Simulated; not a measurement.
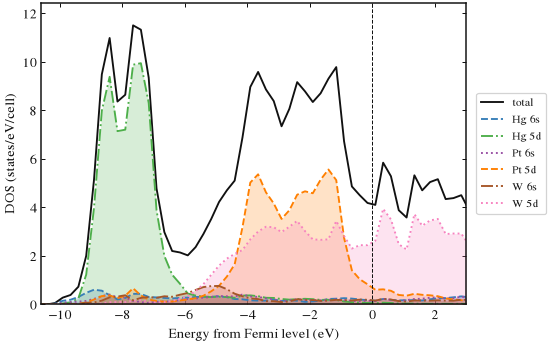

Density of states. Energies are counted from the Fermi level. The partial curves are projected on Löwdin-orthogonalised atomic shells.

Calculation on Hg₂Pt₂W₃ (interface cell), 7 atoms in the cell.

Level of theory: DFT with r2SCAN, PAW plane waves, spin-polarised, 6×6×2 k mesh.

Question: What is the density of states at the Fermi level?

Answer: It is a metal. The density of states at the Fermi level is about 4.1 per eV and cell (mean within 0.25 eV), or 0.59 per atom.

Question: Where is the centre of the Hg 5d band?

Answer: Over the range shown, the centre of the Hg 5d weight lies 7.5 eV below the Fermi level, and the shell is essentially full.

The atoms aren't at rest in this cell (largest force 2.1 eV/Å), so the relaxed material can differ. Some starting moments didn't survive the run. Spin-orbit coupling is left out, which matters for Hg and others.

Cost: the run behind this (7 atoms in its input) took 3.5 min of wall time on one thread (processor not recorded). The program was a development build.
